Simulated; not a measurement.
# CuSn: geometry relaxation (part 1 of 4)

The run: geometry relaxation of CuSn (disordered cell, 16 atoms in the cell). Method and program: DFT PBE, scalar-relativistic, plane waves, PAW.

The run did not end well. It belongs to a series of runs on one base structure; here: atoms packed at random at 1.00 times the crystal's volume. Figures and captions count atoms from 1; the log counts them from 0 in places.

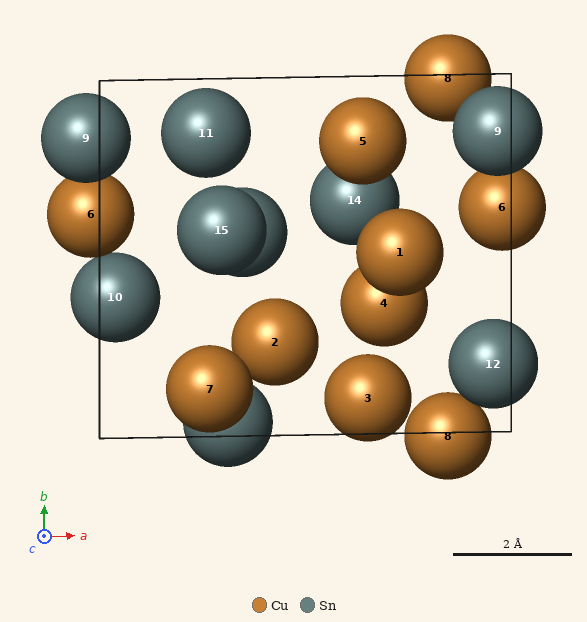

Figure 1. The input geometry (spheres-only view of the cell of the calculation, along the c axis; atoms are numbered from 1 in the order of the input).

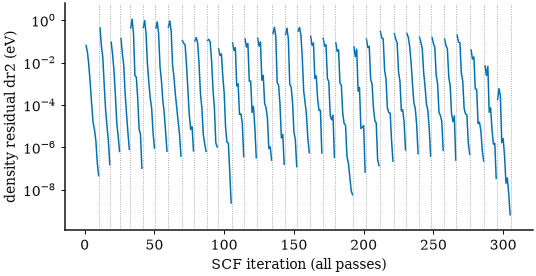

Figure 2. Convergence of the self-consistent field: density residual dr2 against the SCF iteration. Dotted lines part the SCF passes that the log prints in full.

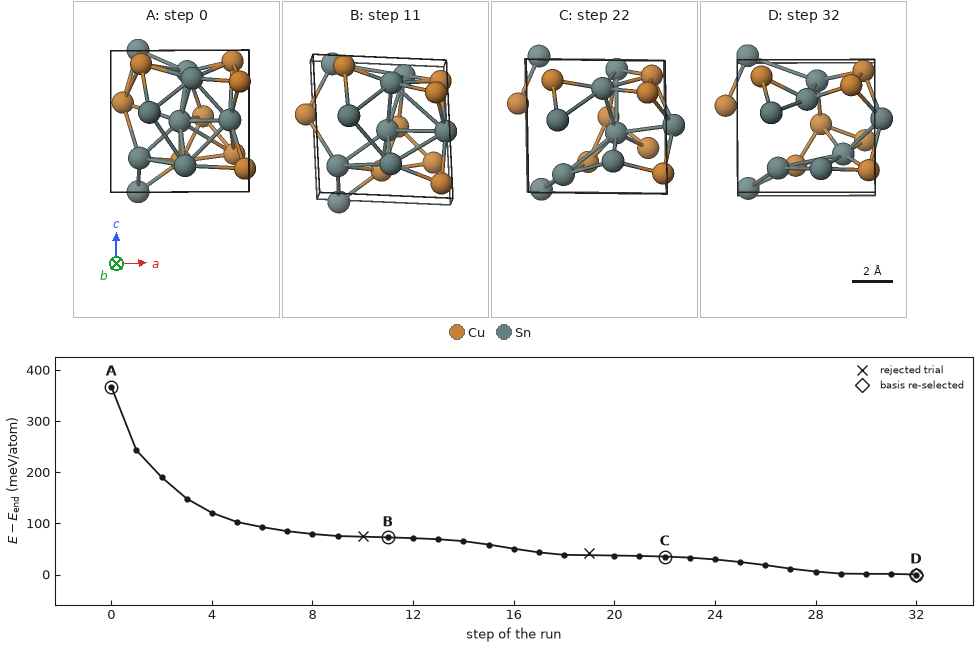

Figure 3. Frames of the relaxation (ball-and-stick view of the cell of the calculation (origin shifted), along the b axis) above the curves, on which the letters mark them (the first geometry is step 0 here and step 1 in the log).

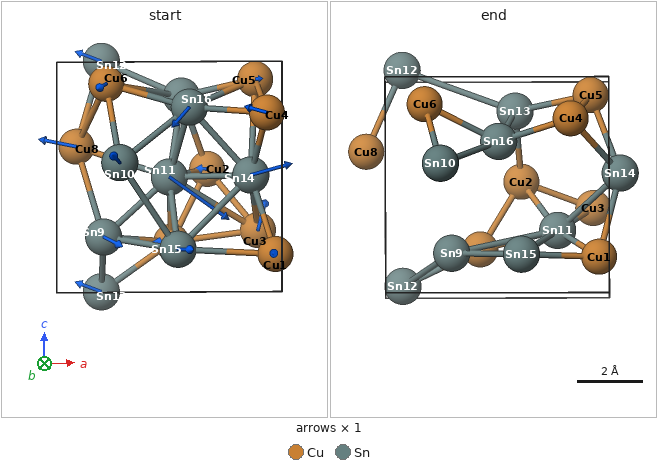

Figure 4. Before (left) and after (right) the relaxation, at one scale (ball-and-stick view of the cell of the calculation (origin shifted), along the b axis). The blue arrows give the displacements (without the part carried along by the change of the cell), at true length. The run was cut off at its time limit before the relaxation converged, so the last structure is only a point on the way. The atom that moves furthest relative to the cell is Sn11 (2.42 Å). Largest moves by element: Sn 2.42 Å, Cu 1.72 Å. Cell: a 7.035 → 6.989 Å (−0.7 %), b 6.118 → 6.785 Å (+10.9 %), c 7.199 → 6.758 Å (−6.1 %), α 91.7° → 95.1°, β 89.7° → 90.2°. Volume +3.0 %. Among the contacts that change: Cu8–Sn11 3.151 → 6.490 Å, Sn11–Sn12 6.470 → 3.314 Å, Sn14–Sn16 5.575 → 3.378 Å, Cu5–Sn11 4.934 → 2.805 Å. New bonds form: Cu1–Sn11 (4.54 → 2.85 Å), Cu2–Cu8 (3.45 → 2.67 Å), Cu3–Cu4 (3.98 → 2.79 Å), Cu3–Sn10 (3.89 → 2.66 Å). Bonds break: Cu2–Sn14 (2.79 → 4.30 Å), Cu3–Cu5 (2.99 → 4.54 Å), Cu3–Cu7 (2.73 → 4.00 Å), Cu3–Sn9 (2.71 → 4.72 Å). Among the angles that change: Cu3–Sn11–Sn15 79.2° → 175.0°, Sn11–Cu3–Sn12 162.7° → 72.0°, Cu1–Cu3–Cu8 111.9° → 177.9°. After 31 geometry steps the energy has fallen by 366 meV per atom. The largest force component goes from 2.3 to 0.034 eV/Å. Pressure: 5.54 GPa at the start and 0.14 GPa at the end. The line search rejected the trial steps at points 10, 19 (counted from 0) and went back. A last SCF at the same geometry on a re-selected plane-wave basis shifts the energy by −1.2 meV per atom. (Atoms are counted from 1 in the order of the input.)

The input that produced these results follows, with the program's output.

**Input file**
```yaml
crystal:
  lattice:
    - [7.035205, 0.055244, 0.02015]
    - [0.055244, 6.116671, -0.096698]
    - [0.02015, -0.096698, 7.198719]
  atoms:
    - { symbol: Cu, position: [0.7296414413, 0.5063288046, 0.6989978345] }
    - { symbol: Cu, position: [0.4264278304, 0.2615247906, 0.0699382477] }
    - { symbol: Cu, position: [0.6520413056, 0.100898095, 0.8032827587] }
    - { symbol: Cu, position: [0.6917129137, 0.3655596815, 0.3132868517] }
    - { symbol: Cu, position: [0.6394654095, 0.8192611735, 0.4579269084] }
    - { symbol: Cu, position: [0.9784142687, 0.6276266363, 0.4416738845] }
    - { symbol: Cu, position: [0.2674466691, 0.1335851014, 0.7546831674] }
    - { symbol: Cu, position: [0.8464146012, 0.9908700003, 0.1698942111] }
    - { symbol: Sn, position: [0.9670615918, 0.8405100344, 0.7770816258] }
    - { symbol: Sn, position: [0.0386278021, 0.393563217, 0.0995659245] }
    - { symbol: Sn, position: [0.2586787098, 0.849101857, 0.0360402353] }
    - { symbol: Sn, position: [0.9568073936, 0.1905039818, 0.5393913064] }
    - { symbol: Sn, position: [0.3119855754, 0.0399848365, 0.3866241825] }
    - { symbol: Sn, position: [0.6200379108, 0.6535868981, 0.042410368] }
    - { symbol: Sn, position: [0.2970615335, 0.5762751689, 0.7219942305] }
    - { symbol: Sn, position: [0.3472890174, 0.5696638307, 0.3385790784] }
  symmetry: { detect: false }
basis:
  ecutwfc: 420
kpoints:
  mp_grid: { grid: [2, 2, 2], shift: [0.5, 0.5, 0.5] }
hamiltonian:
  xc: pbe
scf:
  occupations: { method: gaussian, width: 0.1 }
  lower_state_search: "off"
output:
  forces: true
  stress: true
  eigenvalues: true
relax:
  adjacent_minimum: "off"
  f_tol: 0.04
  max_steps: 70
  cell: { stress_tol: 0.3 }
```

Launch command:
```bash
dft run input.yaml --threads 2 --pin off --max-ram 5120MiB --backend cpu --events-out ev --progress --plain --runs-dir out
```

**Output**
```
Engine: dft, aarch64-unknown-linux-gnu
Pseudopotentials: kind: paw
Pseudopotential: Cu, paw, valence charge 19, recommended cutoff 420 eV (normal), Cu.paw
Pseudopotential: Sn, paw, valence charge 14, recommended cutoff 420 eV (normal), Sn.paw
Functional definition: PBE
  parameter kappa = 0.804
  parameter beta = 0.06672455060314922
  exchange = pbe_x(kappa = kappa, mu = beta*pi^2/3)
  correlation = pbe_c(beta = beta)
Crystal: 16 atoms, lattice volume = 309.685 Å³
Basis set: ecut = 420 eV, 6059 PW (Γ), exchange–correlation on 96×90×100 points (8 copies of the dense FFT grid, shifted against one another)
Bands: 159, of which v1, the nominal top of the filled ones, is band 132 counted from 1 (131 counted from 0)
Symmetry: 1 space group operations
k-points: 4 of 8 (time reversal used)
Non-local potential: Cu, projectors of the file, l = 0: 3, l = 1: 2, l = 2: 3, l = 3: 1
Non-local potential: Sn, projectors of the file, l = 0: 2, l = 1: 2, l = 2: 2, l = 3: 2
PAW form: soft (Blöchl's): semilocal exchange-correlation on the pseudo side does not see the compensation charge
PAW one-centre angular grid: Cu, 590 points (default); XC on 64 Gauss nodes
PAW one-centre angular grid: Sn, 590 points (default); XC on 64 Gauss nodes
Initial density: superposition of atomic densities (neutral atoms: chi_scale 0, normalization atom), corrected by the library's trained network
Initial wavefunctions: pseudopotential atomic-orbital guess
Functional: x = pbe(κ = 0.804, μ = 0.2195149727645171), c = pbe(β = 0.06672455060314922)
SCF iter   1: F=—  HF=-101189.184812 eV  |F-HF|=—  |Δ(HF+E_count)|=         —  Δρ=3.29e-3  dr2=6.36e-2  ethr=1.77e-3  ⟨swp⟩=5.2  Hψ=2328  notcnv=0  defer=33
preconditioner: auto → Kerker (q_TF=auto, 2.657 Å⁻¹)  [metal: Δε(μ)=0.085 eV  Ē_g=14.750 eV  σ=0.100 eV  W_gap=0.44  n_scr=86 (ndim 8)  ℏωp=29.8 eV  f_vac=0.001  D(μ)=6.80/eV (n_scr^D=36)]
SCF iter   2: F=—  HF=-101189.178338 eV  |F-HF|=—  |Δ(HF+E_count)|=   6.47e-3  Δρ=2.02e-3  dr2=3.02e-2  ethr=2.41e-5  ⟨swp⟩=1.8  Hψ=738  notcnv=0  defer=34
SCF iter   3: F=—  HF=-101189.173629 eV  |F-HF|=—  |Δ(HF+E_count)|=   4.71e-3  Δρ=1.44e-3  dr2=7.16e-3  ethr=1.14e-5  ⟨swp⟩=2.0  Hψ=788  notcnv=0  defer=34
SCF iter   4: F=—  HF=-101189.172237 eV  |F-HF|=—  |Δ(HF+E_count)|=   1.39e-3  Δρ=3.42e-4  dr2=9.79e-4  ethr=2.71e-6  ⟨swp⟩=2.0  Hψ=889  notcnv=0  defer=34
SCF iter   5: F=—  HF=-101189.172101 eV  |F-HF|=—  |Δ(HF+E_count)|=   1.37e-4  Δρ=1.36e-4  dr2=1.11e-4  ethr=3.71e-7  ⟨swp⟩=2.0  Hψ=788  notcnv=0  defer=34
SCF iter   6: F=—  HF=-101189.172133 eV  |F-HF|=—  |Δ(HF+E_count)|=   3.28e-5  Δρ=5.44e-5  dr2=1.55e-5  ethr=4.21e-8  ⟨swp⟩=2.0  Hψ=785  notcnv=0  defer=34
SCF iter   7: F=—  HF=-101189.172024 eV  |F-HF|=—  |Δ(HF+E_count)|=   1.09e-4  Δρ=4.97e-5  dr2=6.96e-6  ethr=5.86e-9  ⟨swp⟩=2.0  Hψ=1065  notcnv=0  defer=34
SCF iter   8: F=—  HF=-101189.172024 eV  |F-HF|=—  |Δ(HF+E_count)|=   6.20e-7  Δρ=3.05e-5  dr2=2.11e-6  ethr=2.64e-9  ⟨swp⟩=2.0  Hψ=1089  notcnv=0  defer=34
SCF iter   9: F=—  HF=-101189.172023 eV  |F-HF|=—  |Δ(HF+E_count)|=   3.80e-7  Δρ=6.32e-6  dr2=1.98e-7  ethr=8.00e-10  ⟨swp⟩=2.0  Hψ=1065  notcnv=0  defer=34
SCF iter  10: F=-101189.172023 eV  HF=-101189.172023 eV  |F-HF|=3.08e-8  |Δ(HF+E_count)|=   7.83e-9  Δρ=3.01e-6  dr2=4.65e-8  ethr=3.79e-11  ⟨swp⟩=10.8  Hψ=3079  notcnv=0
SCF 1 converged in 10 iterations: F = -101189.172023 eV  dr2 = 4.65e-8
  greatest PAW one-centre occupation: 1.000 electrons in one spin orbital (limit 2), on the Cu atom at site 2 (counted from 0), in its partial waves of l = 0
relax step   1: F+E_penalty+E_count = -101189.17202343 eV  Δ(F+E_penalty+E_count) = +0.000e0 eV  max|allowed force component| = 2.317e0 eV/Å  Δτ_max = 0.0000 Å  P = +5.541 GPa  Ω = 309.685 Å³  (10 SCF iters, dr2 threshold 1.00e-7 eV, accepted)
Crystal: 16 atoms, lattice volume = 325.692 Å³
Basis set: ecut = 420 eV, 6377 PW (Γ), exchange–correlation on 96×90×100 points (8 copies of the dense FFT grid, shifted against one another)
Initial density: handed on by an earlier stage of this run
Initial wavefunctions: those handed on with the density
iter 1 solved again at ethr=1.63e-4 eV; its pass at ethr=3.10e-3 eV (dr2=4.31e-1 eV) is discarded
SCF iter   1: F=—  HF=-101191.244688 eV  |F-HF|=—  |Δ(HF+E_count)|=         —  Δρ=1.20e-2  dr2=4.28e-1  ethr=1.63e-4  ⟨swp⟩=2.2  Hψ=2959  notcnv=0
preconditioner: auto → Resta (q_TF=auto, 2.634 Å⁻¹)  ε∞=5.0  [insulator: Δε(μ)=0.176 eV  Ē_g=14.552 eV  σ=0.100 eV  W_gap=0.79  n_scr=92 (ndim 8)  ℏωp=29.1 eV  f_vac=0.000  D(μ)=3.43/eV (n_scr^D=18)  ε∞_Penn≈5.0]
SCF iter   2: F=—  HF=-101191.178206 eV  |F-HF|=—  |Δ(HF+E_count)|=   6.65e-2  Δρ=4.34e-3  dr2=6.00e-2  ethr=1.62e-4  ⟨swp⟩=2.0  Hψ=879  notcnv=0
SCF iter   3: F=—  HF=-101191.166776 eV  |F-HF|=—  |Δ(HF+E_count)|=   1.14e-2  Δρ=2.44e-3  dr2=1.73e-2  ethr=2.27e-5  ⟨swp⟩=2.0  Hψ=837  notcnv=0
SCF iter   4: F=—  HF=-101191.164814 eV  |F-HF|=—  |Δ(HF+E_count)|=   1.96e-3  Δρ=6.60e-4  dr2=8.82e-4  ethr=6.55e-6  ⟨swp⟩=2.0  Hψ=815  notcnv=0
SCF iter   5: F=—  HF=-101191.164897 eV  |F-HF|=—  |Δ(HF+E_count)|=   8.22e-5  Δρ=1.39e-4  dr2=5.86e-5  ethr=3.34e-7  ⟨swp⟩=2.0  Hψ=950  notcnv=0
SCF iter   6: F=—  HF=-101191.164888 eV  |F-HF|=—  |Δ(HF+E_count)|=   8.30e-6  Δρ=7.13e-5  dr2=1.02e-5  ethr=2.22e-8  ⟨swp⟩=2.0  Hψ=1060  notcnv=0
SCF iter   7: F=—  HF=-101191.164888 eV  |F-HF|=—  |Δ(HF+E_count)|=   1.80e-8  Δρ=2.96e-5  dr2=1.98e-6  ethr=3.86e-9  ⟨swp⟩=2.0  Hψ=1079  notcnv=0
SCF iter   8: F=-101191.164889 eV  HF=-101191.164889 eV  |F-HF|=3.51e-8  |Δ(HF+E_count)|=   2.67e-7  Δρ=6.77e-6  dr2=1.52e-7  ethr=6.06e-10  ⟨swp⟩=8.0  Hψ=2827  notcnv=0
SCF 2 converged in 8 iterations: F = -101191.164889 eV  dr2 = 1.52e-7
relax step   2: F+E_penalty+E_count = -101191.16488852 eV  Δ(F+E_penalty+E_count) = -1.993e0 eV  max|allowed force component| = 9.805e-1 eV/Å  Δτ_max = 0.1981 Å  P = +0.102 GPa  Ω = 325.692 Å³  energy of the carried Pulay correction = -7.141e-3 eV  (8 SCF iters, dr2 threshold 1.60e-6 eV, accepted)
[... from here on the SCF iterations and repeated set-up lines of each step are left out, up to the last step ...]
SCF 3 converged in 7 iterations: F = -101192.005023 eV  dr2 = 6.37e-7
relax step   3: F+E_penalty+E_count = -101192.00502323 eV  Δ(F+E_penalty+E_count) = -8.401e-1 eV  max|allowed force component| = 7.674e-1 eV/Å  Δτ_max = 0.1957 Å  P = -0.261 GPa  Ω = 325.623 Å³  energy of the carried Pulay correction = -7.111e-3 eV  (7 SCF iters, dr2 threshold 1.60e-6 eV, accepted)
SCF 4 converged in 7 iterations: F = -101192.676582 eV  dr2 = 8.00e-7
relax step   4: F+E_penalty+E_count = -101192.67658160 eV  Δ(F+E_penalty+E_count) = -6.716e-1 eV  max|allowed force component| = 5.448e-1 eV/Å  Δτ_max = 0.1958 Å  P = +0.108 GPa  Ω = 323.248 Å³  energy of the carried Pulay correction = -6.074e-3 eV  (7 SCF iters, dr2 threshold 1.60e-6 eV, accepted)
SCF 5 converged in 9 iterations: F = -101193.120596 eV  dr2 = 1.02e-7
relax step   5: F+E_penalty+E_count = -101193.12059606 eV  Δ(F+E_penalty+E_count) = -4.440e-1 eV  max|allowed force component| = 3.390e-1 eV/Å  Δτ_max = 0.2000 Å  P = +0.049 GPa  Ω = 323.181 Å³  energy of the carried Pulay correction = -6.045e-3 eV  (9 SCF iters, dr2 threshold 1.60e-6 eV, accepted)
SCF 6 converged in 9 iterations: F = -101193.408028 eV  dr2 = 9.23e-7
relax step   6: F+E_penalty+E_count = -101193.40802825 eV  Δ(F+E_penalty+E_count) = -2.874e-1 eV  max|allowed force component| = 2.174e-1 eV/Å  Δτ_max = 0.1961 Å  P = +0.243 GPa  Ω = 322.394 Å³  energy of the carried Pulay correction = -5.699e-3 eV  (9 SCF iters, dr2 threshold 1.60e-6 eV, accepted)
SCF 7 converged in 9 iterations: F = -101193.568147 eV  dr2 = 6.50e-7
relax step   7: F+E_penalty+E_count = -101193.56814684 eV  Δ(F+E_penalty+E_count) = -1.601e-1 eV  max|allowed force component| = 1.635e-1 eV/Å  Δτ_max = 0.2000 Å  P = +0.177 GPa  Ω = 321.634 Å³  energy of the carried Pulay correction = -5.365e-3 eV  (9 SCF iters, dr2 threshold 1.60e-6 eV, accepted)
SCF 8 converged in 10 iterations: F = -101193.695601 eV  dr2 = 3.84e-7
relax step   8: F+E_penalty+E_count = -101193.69560084 eV  Δ(F+E_penalty+E_count) = -1.275e-1 eV  max|allowed force component| = 1.194e-1 eV/Å  Δτ_max = 0.1950 Å  P = -0.038 GPa  Ω = 321.854 Å³  energy of the carried Pulay correction = -5.461e-3 eV  (10 SCF iters, dr2 threshold 1.60e-6 eV, accepted)
SCF 9 converged in 9 iterations: F = -101193.783908 eV  dr2 = 6.80e-7
relax step   9: F+E_penalty+E_count = -101193.78390848 eV  Δ(F+E_penalty+E_count) = -8.831e-2 eV  max|allowed force component| = 1.145e-1 eV/Å  Δτ_max = 0.2000 Å  P = -0.058 GPa  Ω = 322.141 Å³  energy of the carried Pulay correction = -5.588e-3 eV  (9 SCF iters, dr2 threshold 8.91e-7 eV, accepted)
SCF 10 converged in 9 iterations: F = -101193.847212 eV  dr2 = 6.40e-7
relax step  10: F+E_penalty+E_count = -101193.84721215 eV  Δ(F+E_penalty+E_count) = -6.330e-2 eV  max|allowed force component| = 2.395e-1 eV/Å  Δτ_max = 0.1952 Å  P = +0.068 GPa  Ω = 321.319 Å³  energy of the carried Pulay correction = -5.226e-3 eV  (9 SCF iters, dr2 threshold 8.19e-7 eV, accepted)
SCF 11 converged in 8 iterations: F = -101193.837010 eV  dr2 = 1.03e-6
relax step  11: F+E_penalty+E_count = -101193.83701042 eV  Δ(F+E_penalty+E_count) = +1.020e-2 eV  max|allowed force component| = 3.226e-1 eV/Å  Δτ_max = 0.1972 Å  P = +0.289 GPa  Ω = 320.818 Å³  energy of the carried Pulay correction = -5.005e-3 eV  (8 SCF iters, dr2 threshold 1.60e-6 eV, rejected (line search))
SCF 12 converged in 10 iterations: F = -101193.889172 eV  dr2 = 2.35e-9
relax step  12: F+E_penalty+E_count = -101193.88917229 eV  Δ(F+E_penalty+E_count) = -4.196e-2 eV  max|allowed force component| = 7.691e-2 eV/Å  Δτ_max = 0.0986 Å  P = -0.024 GPa  Ω = 322.097 Å³  energy of the carried Pulay correction = -5.568e-3 eV  (10 SCF iters, accepted)
SCF 13 converged in 9 iterations: F = -101193.913515 eV  dr2 = 3.63e-7
relax step  13: F+E_penalty+E_count = -101193.91351461 eV  Δ(F+E_penalty+E_count) = -2.434e-2 eV  max|allowed force component| = 9.523e-2 eV/Å  Δτ_max = 0.1000 Å  P = -0.044 GPa  Ω = 323.471 Å³  energy of the carried Pulay correction = -6.172e-3 eV  (9 SCF iters, dr2 threshold 3.70e-7 eV, accepted)
SCF 14 converged in 9 iterations: F = -101193.947158 eV  dr2 = 3.24e-7
relax step  14: F+E_penalty+E_count = -101193.94715808 eV  Δ(F+E_penalty+E_count) = -3.364e-2 eV  max|allowed force component| = 1.031e-1 eV/Å  Δτ_max = 0.1468 Å  P = +0.055 GPa  Ω = 325.058 Å³  energy of the carried Pulay correction = -6.865e-3 eV  (9 SCF iters, dr2 threshold 5.67e-7 eV, accepted)
SCF 15 converged in 11 iterations: F = -101194.006781 eV  dr2 = 2.47e-7
relax step  15: F+E_penalty+E_count = -101194.00678057 eV  Δ(F+E_penalty+E_count) = -5.962e-2 eV  max|allowed force component| = 2.370e-1 eV/Å  Δτ_max = 0.1935 Å  P = -0.084 GPa  Ω = 327.053 Å³  energy of the carried Pulay correction = -7.731e-3 eV  (11 SCF iters, dr2 threshold 6.64e-7 eV, accepted)
SCF 16 converged in 9 iterations: F = -101194.114201 eV  dr2 = 1.59e-7
relax step  16: F+E_penalty+E_count = -101194.11420065 eV  Δ(F+E_penalty+E_count) = -1.074e-1 eV  max|allowed force component| = 2.840e-1 eV/Å  Δτ_max = 0.1980 Å  P = -0.111 GPa  Ω = 328.303 Å³  energy of the carried Pulay correction = -8.272e-3 eV  (9 SCF iters, dr2 threshold 1.60e-6 eV, accepted)
SCF 17 converged in 9 iterations: F = -101194.241914 eV  dr2 = 1.23e-7
relax step  17: F+E_penalty+E_count = -101194.24191372 eV  Δ(F+E_penalty+E_count) = -1.277e-1 eV  max|allowed force component| = 1.832e-1 eV/Å  Δτ_max = 0.2000 Å  P = -0.059 GPa  Ω = 328.058 Å³  energy of the carried Pulay correction = -8.166e-3 eV  (9 SCF iters, dr2 threshold 1.60e-6 eV, accepted)
SCF 18 converged in 9 iterations: F = -101194.358460 eV  dr2 = 5.59e-7
relax step  18: F+E_penalty+E_count = -101194.35845989 eV  Δ(F+E_penalty+E_count) = -1.165e-1 eV  max|allowed force component| = 7.365e-2 eV/Å  Δτ_max = 0.2000 Å  P = -0.039 GPa  Ω = 327.788 Å³  energy of the carried Pulay correction = -8.049e-3 eV  (9 SCF iters, dr2 threshold 1.60e-6 eV, accepted)
SCF 19 converged in 9 iterations: F = -101194.435698 eV  dr2 = 5.42e-7
relax step  19: F+E_penalty+E_count = -101194.43569825 eV  Δ(F+E_penalty+E_count) = -7.724e-2 eV  max|allowed force component| = 1.908e-1 eV/Å  Δτ_max = 0.2000 Å  P = -0.180 GPa  Ω = 328.790 Å³  energy of the carried Pulay correction = -8.482e-3 eV  (9 SCF iters, dr2 threshold 1.25e-6 eV, accepted)
SCF 20 converged in 9 iterations: F = -101194.384766 eV  dr2 = 3.37e-7
```

Run time: the PBE cell relaxation behind this (16 atoms in its input) was stopped at its time limit after 24 min of wall time on 2 threads of Arm Neoverse N1, with a peak memory of 0.85 GiB. The host was shared, so the time is rough. The program was a development build.
